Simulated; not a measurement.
C₃H₉NbO₃S

```yaml
atoms:
  - { symbol: Nb, position_ang: [-0.0010, -0.0009, 0.1016] }
  - { symbol: S, position_ang: [-0.0237, -0.0084, 2.2811] }
  - { symbol: O, position_ang: [1.6672, -0.6818, -0.4653] }
  - { symbol: C, position_ang: [2.9234, -1.2046, -0.1184] }
  - { symbol: H, position_ang: [3.0481, -1.2413, 0.9868] }
  - { symbol: H, position_ang: [3.7322, -0.5733, -0.5473] }
  - { symbol: H, position_ang: [3.0350, -2.2342, -0.5234] }
  - { symbol: O, position_ang: [-0.2346, 1.7823, -0.4762] }
  - { symbol: C, position_ang: [-0.4152, 3.1327, -0.1368] }
  - { symbol: H, position_ang: [-0.4634, 3.2627, 0.9674] }
  - { symbol: H, position_ang: [-1.3593, 3.5163, -0.5820] }
  - { symbol: H, position_ang: [0.4271, 3.7428, -0.5304] }
  - { symbol: O, position_ang: [-1.4176, -1.0967, -0.4988] }
  - { symbol: C, position_ang: [-2.5037, -1.9264, -0.1772] }
  - { symbol: H, position_ang: [-2.6134, -2.0292, 0.9255] }
  - { symbol: H, position_ang: [-2.3560, -2.9374, -0.6161] }
  - { symbol: H, position_ang: [-3.4452, -1.5027, -0.5904] }
```

Geometry: PBE-D4/def2-SVP; core potentials replace the inner electrons of Nb; not at a stationary point (largest force 0.7 eV/Å).

Theory: RKS PBE0-D4/def2-TZVP.

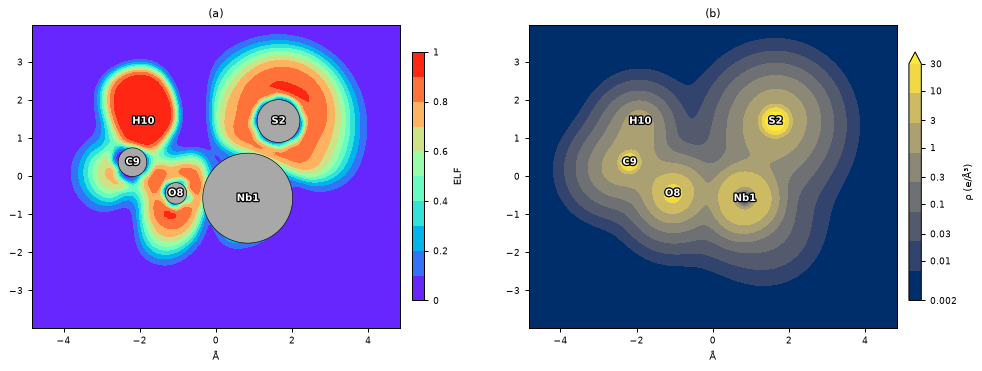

Figure 1. (a) electron localisation function; (b) electron density on the plane of atoms S2, Nb1 and O8. Grey discs cover the atomic cores in the ELF map.

> Describe what can be read from this map.

- Atoms in the plane: Nb, S, O, C and H.
- C–O (1.40 Å): ρ is about 2 e/Å³ halfway, with its minimum of 1.7 e/Å³ about 0.5 Å from C; the ELF peaks at about 0.90 between the atoms, as expected for a polar covalent bond.
- Nb–O (1.89 Å): ρ is about 1 e/Å³ halfway; the ELF peaks at about 0.80 in the valence shell of O, 0.6 Å from its nucleus, and drops to about 0.25 between the two atoms.
- Nb–S (2.18 Å): ρ is about 0.92 e/Å³ halfway; the ELF peaks at about 0.80 in the valence shell of S, 0.8 Å from its nucleus, and is about 0.45 at the midpoint.
- C–H (1.11 Å): ρ is about 2 e/Å³ halfway; the ELF climbs to about 1 towards the hydrogen, as it does in any bond to H; a covalent bond by its length.

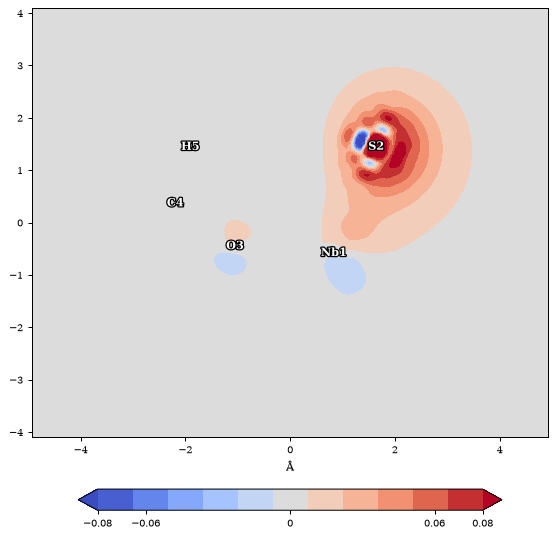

Figure 2. The HOMO on the plane of atoms O3, C4 and H5 (values in Å⁻³ᐟ²; the overall sign is arbitrary).

> What is the character of this orbital?

It lies mainly on S2 (about 70 %) and Nb1 (about 20 %). It is one of a degenerate set, so its orientation is arbitrary. Its energy is −7.30 eV.

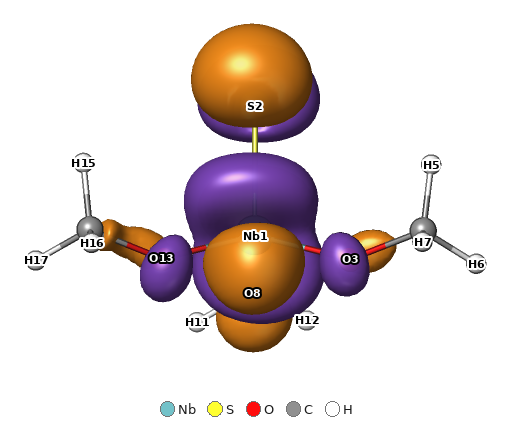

Figure 3. The LUMO at ±0.1 Å⁻³ᐟ² (orange and purple are the two phases), seen from one side.

> What is the character of this orbital?

It lies mainly on Nb1 (about 60 %) and S2 (about 25 %). It is one of a degenerate set, so its orientation is arbitrary. Its energy is −1.36 eV.

The PBE0-D4/def2-TZVP single point behind this (17 atoms in its input) took 7 s on one NVIDIA H100 GPU, with 2 threads of AMD EPYC 7R13. Launch command: `dft run in.yaml --threads 2 --pin off --events-out ev --progress --plain --max-ram 32768MiB --backend cuda --devices 0, --max-vram 18GiB`. The host and GPU were shared, and the program was a development build.
